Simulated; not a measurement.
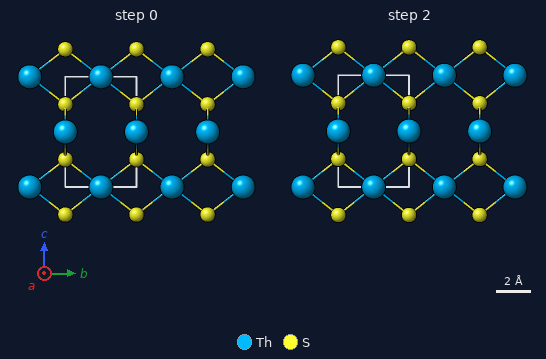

The structure of solid ThS (built on the PtS type) (coarse preliminary run) before (left) and after (right) a relaxation, at one scale.

The picture is a ball-and-stick view of the cell of the calculation, repeated 1 × 2 × 1 with one cell outlined, seen along the a axis.

Case: volume 30.813 Å^3/atom.

These are results of DFT LDA, scalar-relativistic, plane waves, PAW, not measurements. (plane-wave cutoff 420 eV; k-point mesh 4 × 4 × 4; occupations gaussian; smearing width 0.05 eV; no spin polarisation; cell relaxed at fixed volume; force threshold 0.04 eV/Å; at most 40 steps)

**Describe what moved and what it gained.**

No atom moves by more than 0.005 Å relative to the cell. The drawn cell changes at constant volume: a = b 4.301 → 4.271 Å (−0.7 %), c 6.663 → 6.755 Å (+1.4 %). The space group stays P4_2/mmc (No. 131). The energy falls by 2.6 meV per cell of the calculation in 1 accepted move (2 points after the start). All forces vanish by symmetry, so only the cell relaxes. The pressure goes from −0.81 to −0.98 GPa. At 1 point the geometry stayed and the basis and grid were re-selected for the new cell (energy shift of less than 0.05 meV per cell of the calculation at most each time). The run took 6 s on 4 threads of Arm Neoverse N1, with other jobs on the host, peak memory 0.43 GiB.
